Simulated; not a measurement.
# The Cl-SiSi-Cl chair bilayer (AA) between two gates, part 2 of 4

How do the bands of the Cl-SiSi-Cl chair bilayer (AA) follow a displacement field between two gates?

Plane-wave DFT, r2SCAN-D4, built-in PAW (the session's first sound run).

So far. Step 2 (Relaxation): The lattice constant a goes from 3.663 to 3.888 Å.

**3. Gated layer, displacement field 0**

The slab is cut off from its images along the normal. Two sheets of opposite charge stand for the gates, so the stack stays neutral in a displacement field; barriers ahead of the sheets keep electrons from leaking to them. The uncharged case sets the zero.

The cell differs from the one that the last finished run ended in (c 57.200 → 55.713 Å).

File input.yaml:

```yaml
crystal:
  lattice:
    - [3.887797223, 0.0, 0.0]
    - [-1.9438986115, 3.3669311599, 0.0]
    - [0.0, 0.0, 55.7133204265]
  atoms:
    - { symbol: Cl, position: [0.6666666667, 0.3333333333, 0.3868015734] }
    - { symbol: Si, position: [0.6666666667, 0.3333333333, 0.4238436371] }
    - { symbol: Si, position: [0.3333333333, 0.6666666667, 0.4369942044] }
    - { symbol: Cl, position: [0.3333333333, 0.6666666667, 0.474043893] }
    - { symbol: Cl, position: [0.6666666667, 0.3333333333, 0.525956107] }
    - { symbol: Si, position: [0.6666666667, 0.3333333333, 0.5630057956] }
    - { symbol: Si, position: [0.3333333333, 0.6666666667, 0.5761563629] }
    - { symbol: Cl, position: [0.3333333333, 0.6666666667, 0.6131984266] }
  periodic: [true, true, false]
  symmetry: { detect: true }
kpoints:
  mp_grid: { grid: [24, 24, 1] }
  band_path:
    path: [[0, 0, 0], [0.5, 0, 0], [0.33333333, 0.33333333, 0], [0, 0, 0]]
    npoints: 16
hamiltonian:
  xc: r2scan
  dispersion: d4
scf:
  occupations: { method: fermi_dirac, width: 0.02585 }
  convergence: { dr2_threshold: 1.0e-10 }
output:
  forces: true
  eigenvalues: true
  dos: { projected: true, e_range: [-3, 3], de: 0.01 }
  write_potential: true
  write_density: true
  volumetric_format: npy
  elf: true
external_charges:
  - { charge: 0, barrier: 10, axis: 3, height: 37.163, sigma: 0.25 }
  - { charge: 0, barrier: 10, axis: 3, height: 18.55, sigma: 0.25 }
```

Started as:

```console
$ dft run input.yaml --threads 8 --pin off --max-ram 12288MiB --backend cpu --events-out ev --progress --plain --runs-dir out
```

Numbers of over 12 decimals in the logs are rounded to 6 here.

The program printed:

```text
[...]
Crystal: 8 atoms, lattice volume = 729.284 Å³
Basis set: ecut = 500 eV, 18437 PW (Γ), exchange–correlation on 120×120×1728 points (64 copies of the dense FFT grid, shifted against one another)
Bands: 30, of which v1, the nominal top of the filled ones, is band 22 counted from 1 (21 counted from 0)
Symmetry: 6 space group operations
k-points: 61 of 576 (time reversal used)
[...]
SCF iter   1: F=—  HF=-6897.139748 eV  |F-HF|=—  |Δ(HF+E_count)|=         —  Δρ=2.58e-3  dr2=4.49e-2  dr2_τ=7.98e-2  ethr=1.77e-3  ⟨swp⟩=15.6  Hψ=17396  notcnv=0  defer=24
[...]
SCF iter  11: F=-6897.213441 eV  HF=-6897.213441 eV  |F-HF|=2.43e-10  |Δ(HF+E_count)|=  1.36e-11  Δρ=4.29e-8  dr2=1.65e-11  dr2_τ=9.25e-13  ethr=1.00e-12  ⟨swp⟩=20.8  Hψ=17840  notcnv=0
SCF 1 converged in 11 iterations: F = -6897.213441 eV  dr2 = 1.65e-11
[...]
NSCF: frozen V_eff on 49 k-points
[...]
SCF converged after 11 iterations
Free energy (F): -6897.213441 eV
[...]
Internal energy: -6897.213441 eV  (E = F + TS)
E sigma→0 (E₀):  -6897.213441 eV
Fermi energy:    -5.185222 eV
[...]
--- Forces (eV/Å), atoms and charges each counted from 1 ---
  atom   1  Cl     0.00000000     0.00000000     0.00454340
  atom   2  Si     0.00000000    -0.00000000     0.00296636
  atom   3  Si     0.00000000     0.00000000    -0.00216842
  atom   4  Cl     0.00000000    -0.00000000     0.00089664
  atom   5  Cl     0.00000000     0.00000000    -0.00089601
  atom   6  Si     0.00000000    -0.00000000     0.00216882
  atom   7  Si     0.00000000     0.00000000    -0.00296949
  atom   8  Cl    -0.00000000    -0.00000000    -0.00454910
  external charge   1     0.00000000     0.00000000     0.00676729
  external charge   2     0.00000000     0.00000000    -0.00675930
  max |Σ_I F_I| component, the external charges' with the atoms': 1.79e-7 eV/Å
--- Band table (eV; the first three rows and the last of 61) ---
  k-point 0: bands = [... 18 lower, -5.9539, -5.9539, -5.9299, -5.9299, -4.4811, -4.3571, -2.1712, -2.1712, ... 4 higher]
  k-point 1: bands = [... 18 lower, -6.1007, -6.0774, -5.9855, -5.9604, -4.3902, -4.2531, -2.1987, -2.1665, ... 4 higher]
  k-point 2: bands = [... 18 lower, -6.4424, -6.4238, -6.0723, -6.0440, -4.1986, -4.0389, -2.3042, -2.2359, ... 4 higher]
  k-point 60: bands = [... 18 lower, -8.8018, -8.8018, -8.1900, -8.0317, -1.6441, -1.6441, -1.4196, -1.4196, ... 4 higher]
```

Run time: 64 s. Hardware: 8 threads of Arm Neoverse V2, shared host; peak memory 3.7 GiB; 8.4 min of CPU time.

In the SCF lines HF is the Harris–Foulkes energy and dr2 the Hartree energy of the density residual, in eV; the loop may stop once dr2 is under the threshold and the program's other checks hold. Hψ counts applications of the Hamiltonian.

Numbers from this step:

```yaml
gap_on_the_k_mesh: 1.449 eV
gap_along_the_path: 1.449 eV
smallest_direct_gap_along_the_path: 1.449 eV
gap_the_smaller_of_path_and_mesh: 1.449 eV
potential_beyond_the_upper_barrier_and_gate_less_the_barrier_from_the_fermi_level: 5.185 eV
```

Running mean over a fixed 2.7 Å (it still follows the layers) of the planar mean; beyond a gate it holds the 10 eV model barrier. The electron's electrostatic potential energy less the Fermi level by z:

| z (Å) | electron's electrostatic potential energy less the Fermi level (eV) |
| --- | --- |
| 5.0 | 15.2 |
| 7.5 | 15.2 |
| 10.0 | 15.2 |
| 12.5 | 15.2 |
| 15.0 | 15.2 |
| 17.5 | 13.6 |
| 20.0 | 3.97 |
| 22.5 | -3.31 |
| 25.0 | -4.99 |
| 27.5 | 1.36 |
| 30.0 | -2.78 |
| 32.5 | -5.27 |
| 35.0 | 1.85 |
| 37.5 | 11.1 |
| 40.0 | 15.2 |
| 42.5 | 15.2 |
| 45.0 | 15.2 |
| 47.5 | 15.2 |
| 50.0 | 15.2 |

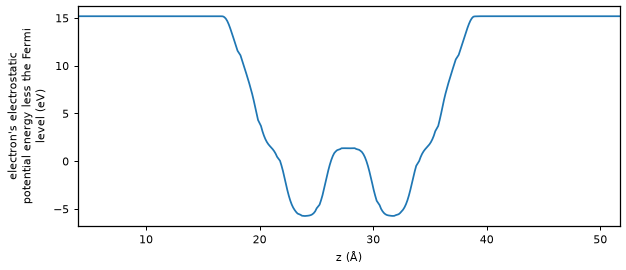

Electron's electrostatic potential energy less the Fermi level against z.

Table of density of states by energy, zero at the Fermi level of the run, which the smearing sets inside the gap; read off at these points:

| energy (eV) | density of states (states/eV a cell) |
| --- | --- |
| -3.000 | 1.58 |
| -2.750 | 2.63 |
| -2.500 | 2.60 |
| -2.250 | 2.69 |
| -2.000 | 3.01 |
| -1.750 | 4.25 |
| -1.500 | 2.15 |
| -1.250 | 1.58 |
| -1.000 | 1.16 |
| -0.750 | 0.224 |
| -0.500 | 0 |
| -0.250 | 0 |
| 0.000 | 0 |
| 0.250 | 0 |
| 0.500 | 0 |
| 0.750 | 0.116 |
| 1.000 | 0.412 |
| 1.250 | 2.49 |
| 1.450 | 3.81 |
| 1.500 | 3.70 |
| 1.750 | 2.15 |
| 2.000 | 1.61 |
| 2.250 | 1.37 |
| 2.500 | 1.15 |
| 2.670 | 5.20 |

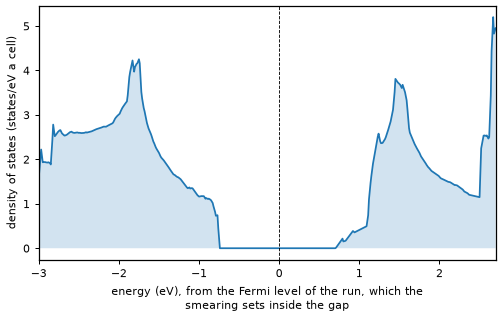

Density of states against energy.

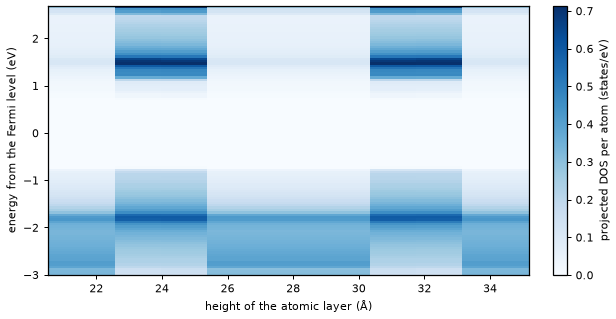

Projected DOS per atom over height of the atomic layer and energy from the Fermi level. Layers: Cl Si Si Cl Cl Si Si Cl from below.

Electronic bands along the path, in eV, zero at the Fermi level of the run, which the smearing sets inside the gap:

| point | band 19 | band 20 | band 21 | band 22 | band 23 | band 24 | band 25 | band 26 |
| --- | --- | --- | --- | --- | --- | --- | --- | --- |
| Γ | -0.77 | -0.77 | -0.74 | -0.74 | 0.70 | 0.83 | 3.01 | 3.01 |
| M | -3.74 | -3.64 | -1.82 | -1.74 | 1.10 | 1.11 | 3.09 | 3.20 |
| K | -3.62 | -3.62 | -3.00 | -2.85 | 3.54 | 3.54 | 3.77 | 3.77 |
| Γ | -0.77 | -0.77 | -0.74 | -0.74 | 0.70 | 0.83 | 3.01 | 3.01 |

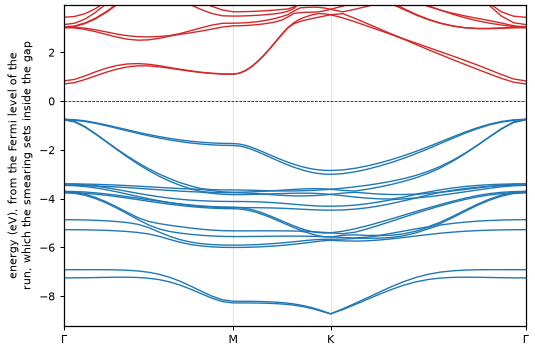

Electronic bands along the path; lines of filled and empty bands in two colours.

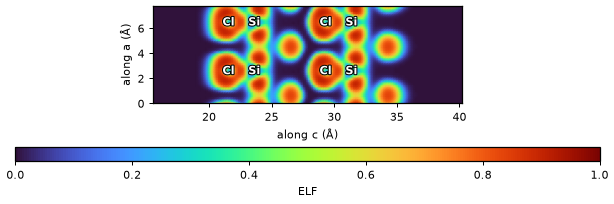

ELF in the ca plane at fractional y = 0.333, with atoms of Cl and Si within 0.2 Å of it. It is the smooth field of the valence electrons, not physical close to the nuclei. The far vacuum is left out of the map.

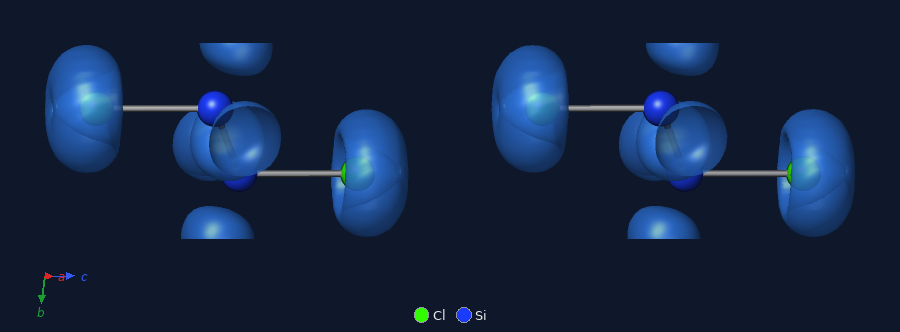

Surface of ELF = 0.85.

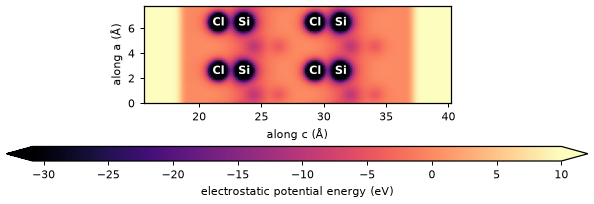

Electrostatic potential energy in the ca plane at fractional y = 0.333, with atoms of Cl and Si within 0.2 Å of it. With pseudopotentials it is smooth inside the atoms' cores, unlike the true potential. The far vacuum is left out of the map.

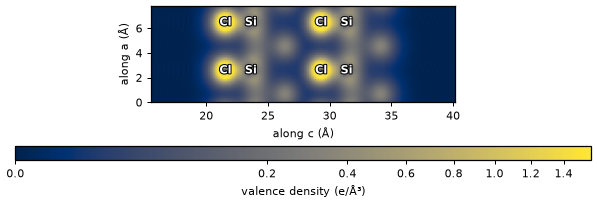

Valence density in the ca plane at fractional y = 0.333, with atoms of Cl and Si within 0.2 Å of it. It is the smooth field of the valence electrons, not physical close to the nuclei. The colour scale is stretched toward low values. The far vacuum is left out of the map.

The gap, the smaller of path and mesh, is 1.449 eV.

**4. Gated layer, displacement field 1.81 V/nm**

input.yaml: that of step 3 with these lines changed.

```diff
@@ -30,3 +30,2 @@
   eigenvalues: true
-  dos: { projected: true, e_range: [-3, 3], de: 0.01 }
   write_potential: true
@@ -34,5 +33,6 @@
   volumetric_format: npy
-  elf: true
 external_charges:
   - { charge: 0, barrier: 10, axis: 3, height: 37.163, sigma: 0.25 }
+  - { charge: -0.01309, axis: 3, height: 38.663, sigma: 0.42 }
   - { charge: 0, barrier: 10, axis: 3, height: 18.55, sigma: 0.25 }
+  - { charge: 0.01309, axis: 3, height: 17.05, sigma: 0.42 }
```

The program printed:

```text
[...]
Crystal: 8 atoms, lattice volume = 729.284 Å³
Basis set: ecut = 500 eV, 18437 PW (Γ), exchange–correlation on 120×120×1728 points (64 copies of the dense FFT grid, shifted against one another)
Bands: 30, of which v1, the nominal top of the filled ones, is band 22 counted from 1 (21 counted from 0)
Symmetry: 6 space group operations
k-points: 61 of 576 (time reversal used)
[...]
SCF iter   1: F=—  HF=-6897.178855 eV  |F-HF|=—  |Δ(HF+E_count)|=         —  Δρ=3.17e-3  dr2=3.46e-1  dr2_τ=8.12e-2  ethr=1.77e-3  ⟨swp⟩=15.8  Hψ=18277  notcnv=0  defer=21
[...]
SCF iter  12: F=-6897.201455 eV  HF=-6897.201455 eV  |F-HF|=1.74e-10  |Δ(HF+E_count)|=  2.38e-10  Δρ=5.12e-8  dr2=3.82e-11  dr2_τ=2.41e-12  ethr=1.00e-12  ⟨swp⟩=26.1  Hψ=20526  notcnv=0
SCF 1 converged in 12 iterations: F = -6897.201455 eV  dr2 = 3.82e-11
[...]
SCF converged after 12 iterations
Free energy (F): -6897.201455 eV
[...]
Internal energy: -6897.201455 eV  (E = F + TS)
E sigma→0 (E₀):  -6897.201455 eV
Fermi energy:    -5.169260 eV
[...]
--- Forces (eV/Å), atoms and charges each counted from 1 ---
  atom   1  Cl     0.00000000     0.00000000    -0.06589218
  atom   2  Si     0.00000000    -0.00000000     0.07296618
  atom   3  Si     0.00000000     0.00000000     0.06533031
  atom   4  Cl     0.00000000    -0.00000000    -0.06568629
  atom   5  Cl     0.00000000     0.00000000    -0.07020904
  atom   6  Si     0.00000000    -0.00000000     0.07048838
  atom   7  Si     0.00000000     0.00000000     0.06636658
  atom   8  Cl     0.00000000    -0.00000000    -0.07227006
  external charge   1     0.00000000     0.00000000     0.00624150
  external charge   2     0.00000000     0.00000000    -0.00118441
  external charge   3     0.00000000     0.00000000    -0.00733684
  external charge   4     0.00000000     0.00000000     0.00118423
  max |Σ_I F_I| component, the external charges' with the atoms': 1.65e-6 eV/Å
--- Band table (eV; the first three rows and the last of 61) ---
  k-point 0: bands = [... 18 lower, -6.1462, -6.1462, -5.7386, -5.7386, -4.6325, -4.2078, -2.3645, -2.3645, ... 4 higher]
  k-point 1: bands = [... 18 lower, -6.2933, -6.1773, -5.8858, -5.7696, -4.5371, -4.1084, -2.3864, -2.2891, ... 4 higher]
  k-point 2: bands = [... 18 lower, -6.6371, -6.2625, -6.2299, -5.8547, -4.3383, -3.9016, -2.4765, -2.0722, ... 4 higher]
  k-point 60: bands = [... 18 lower, -8.7210, -8.6386, -8.3262, -7.8921, -1.7690, -1.7606, -1.3249, -1.2785, ... 4 higher]
```

It took 66 s on 8 threads; peak memory 3.5 GiB.

This step gave:

| Item | Value |
| --- | --- |
| gap on the k-mesh | 1.106 eV |
| gap along the path | 1.106 eV |
| smallest direct gap along the path | 1.106 eV |
| gap, the smaller of path and mesh | 1.106 eV |
| potential beyond the upper barrier and gate, less the barrier, from the Fermi level | 6.128 eV |

The electronic bands at the labelled points (eV, zero at the Fermi level of the run, which the smearing sets inside the gap):

| point | band 19 | band 20 | band 21 | band 22 | band 23 | band 24 | band 25 | band 26 |
| --- | --- | --- | --- | --- | --- | --- | --- | --- |
| Γ | -0.98 | -0.98 | -0.57 | -0.57 | 0.54 | 0.96 | 2.80 | 2.80 |
| M | -3.60 | -3.50 | -2.00 | -1.59 | 0.89 | 1.29 | 2.94 | 3.19 |
| K | -3.55 | -3.47 | -3.16 | -2.72 | 3.40 | 3.41 | 3.84 | 3.89 |
| Γ | -0.98 | -0.98 | -0.57 | -0.57 | 0.54 | 0.96 | 2.80 | 2.80 |

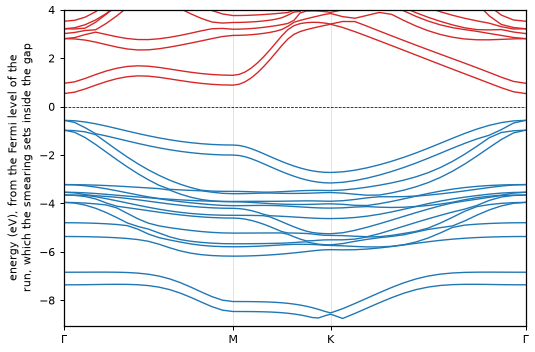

Electronic bands along the path; lines of filled and empty bands in two colours.

Force by atom:

| atom | x (eV/Å) | y (eV/Å) | z (eV/Å) | size |
| --- | --- | --- | --- | --- |
| Cl1 | 0.0000 | 0.0000 | -0.0659 | 0.0659 |
| Si2 | 0.0000 | 0.0000 | 0.0730 | 0.0730 |
| Si3 | 0.0000 | 0.0000 | 0.0653 | 0.0653 |
| Cl4 | 0.0000 | 0.0000 | -0.0657 | 0.0657 |
| Cl5 | 0.0000 | 0.0000 | -0.0702 | 0.0702 |
| Si6 | 0.0000 | 0.0000 | 0.0705 | 0.0705 |
| Si7 | 0.0000 | 0.0000 | 0.0664 | 0.0664 |
| Cl8 | 0.0000 | 0.0000 | -0.0723 | 0.0723 |

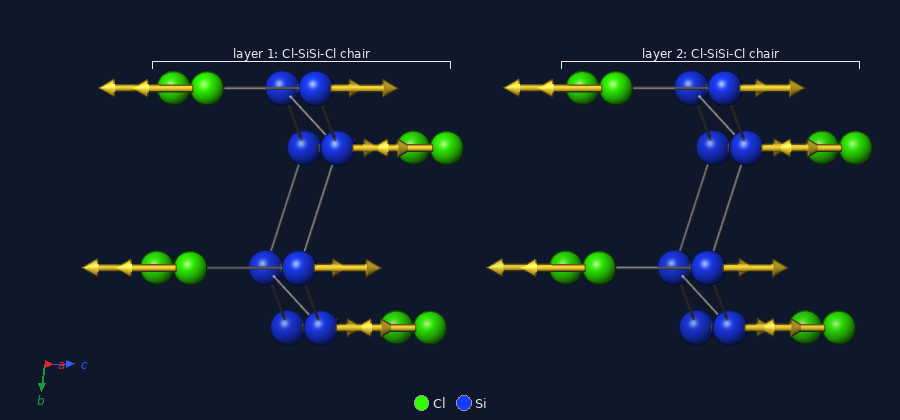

Force as arrows, the longest 0.0730 eV/Å. 2×2×1 cells are drawn.

The gap, the smaller of path and mesh, is 1.106 eV.

**5. Gated layer, displacement field -1.81 V/nm**

input.yaml: that of step 4 with these lines changed.

```diff
@@ -35,4 +35,4 @@
   - { charge: 0, barrier: 10, axis: 3, height: 37.163, sigma: 0.25 }
-  - { charge: -0.01309, axis: 3, height: 38.663, sigma: 0.42 }
+  - { charge: 0.01309, axis: 3, height: 38.663, sigma: 0.42 }
   - { charge: 0, barrier: 10, axis: 3, height: 18.55, sigma: 0.25 }
-  - { charge: 0.01309, axis: 3, height: 17.05, sigma: 0.42 }
+  - { charge: -0.01309, axis: 3, height: 17.05, sigma: 0.42 }
```

The program printed:

```text
[...]
Crystal: 8 atoms, lattice volume = 729.284 Å³
Basis set: ecut = 500 eV, 18437 PW (Γ), exchange–correlation on 120×120×1728 points (64 copies of the dense FFT grid, shifted against one another)
Bands: 30, of which v1, the nominal top of the filled ones, is band 22 counted from 1 (21 counted from 0)
Symmetry: 6 space group operations
k-points: 61 of 576 (time reversal used)
[...]
--- Band table (eV; the first three rows and the last of 61) ---
  k-point 0: bands = [... 18 lower, -6.1463, -6.1463, -5.7387, -5.7387, -4.6326, -4.2079, -2.3646, -2.3646, ... 4 higher]
  k-point 1: bands = [... 18 lower, -6.2934, -6.1773, -5.8858, -5.7697, -4.5372, -4.1084, -2.3864, -2.2892, ... 4 higher]
  k-point 2: bands = [... 18 lower, -6.6372, -6.2626, -6.2299, -5.8547, -4.3383, -3.9016, -2.4766, -2.0723, ... 4 higher]
  k-point 60: bands = [... 18 lower, -8.7211, -8.6386, -8.3263, -7.8922, -1.7690, -1.7607, -1.3250, -1.2785, ... 4 higher]
[key lines of the parts left out:]
SCF converged after 12 iterations
Free energy (F): -6897.201455 eV
Fermi energy:    -5.169317 eV
```

Wall time 65 s (8 threads); peak memory 3.5 GiB; 8.6 min of CPU time.

Electronic bands along the path, in eV, zero at the Fermi level of the run, which the smearing sets inside the gap:

| point | band 19 | band 20 | band 21 | band 22 | band 23 | band 24 | band 25 | band 26 |
| --- | --- | --- | --- | --- | --- | --- | --- | --- |
| Γ | -0.98 | -0.98 | -0.57 | -0.57 | 0.54 | 0.96 | 2.80 | 2.80 |
| M | -3.60 | -3.50 | -2.00 | -1.59 | 0.89 | 1.29 | 2.94 | 3.19 |
| K | -3.55 | -3.47 | -3.16 | -2.72 | 3.40 | 3.41 | 3.84 | 3.89 |
| Γ | -0.98 | -0.98 | -0.57 | -0.57 | 0.54 | 0.96 | 2.80 | 2.80 |

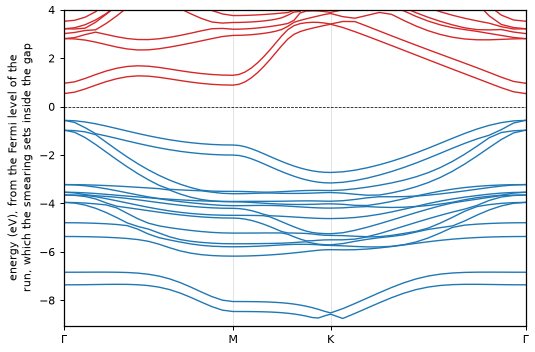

Electronic bands along the path; lines of filled and empty bands in two colours.

The gap, the smaller of path and mesh, is 1.106 eV.

**6. Gated layer, displacement field 3.62 V/nm**

input.yaml: that of step 5 with these lines changed.

```diff
@@ -35,4 +35,4 @@
   - { charge: 0, barrier: 10, axis: 3, height: 37.163, sigma: 0.25 }
-  - { charge: 0.01309, axis: 3, height: 38.663, sigma: 0.42 }
+  - { charge: -0.02618, axis: 3, height: 38.663, sigma: 0.42 }
   - { charge: 0, barrier: 10, axis: 3, height: 18.55, sigma: 0.25 }
-  - { charge: -0.01309, axis: 3, height: 17.05, sigma: 0.42 }
+  - { charge: 0.02618, axis: 3, height: 17.05, sigma: 0.42 }
```

The program printed:

```text
[...]
Crystal: 8 atoms, lattice volume = 729.284 Å³
Basis set: ecut = 500 eV, 18437 PW (Γ), exchange–correlation on 120×120×1728 points (64 copies of the dense FFT grid, shifted against one another)
Bands: 30, of which v1, the nominal top of the filled ones, is band 22 counted from 1 (21 counted from 0)
Symmetry: 6 space group operations
k-points: 61 of 576 (time reversal used)
[...]
--- Band table (eV; the first three rows and the last of 61) ---
  k-point 0: bands = [... 18 lower, -6.3507, -6.3507, -5.5373, -5.5373, -4.8339, -4.0131, -2.5698, -2.5698, ... 4 higher]
  k-point 1: bands = [... 18 lower, -6.4978, -6.3818, -5.6844, -5.5683, -4.7377, -3.9146, -2.5914, -2.4944, ... 4 higher]
  k-point 2: bands = [... 18 lower, -6.8412, -6.4669, -6.0281, -5.6533, -4.5372, -3.7099, -2.6808, -2.2775, ... 4 higher]
  k-point 60: bands = [... 18 lower, -8.5763, -8.5139, -8.4025, -7.6931, -1.9743, -1.9410, -1.1558, -1.0789, ... 4 higher]
[key lines of the parts left out:]
SCF converged after 18 iterations
Free energy (F): -6897.165505 eV
Fermi energy:    -5.169278 eV
```

Elapsed: 75 s, on 8 threads; peak memory 3.6 GiB.

The gap, the smaller of path and mesh, is 0.703 eV.

(Continued in part 3 of 4.)

[Logs are printed without paths, hosts, clocks, repeated set-up lines and the standing remarks that a program may print on its own settings, such as how far it seeks lower states.]

[Hosts, paths, dates, database ids (printed as entryN), source tags and the programs' standing remarks are cut or masked in the printed files.]

[Maps of the electrostatic potential energy from the program leave out the sawtooth potential of an applied field or a dipole correction, so their vacuum need not be flat; planar profiles and work functions include it.]
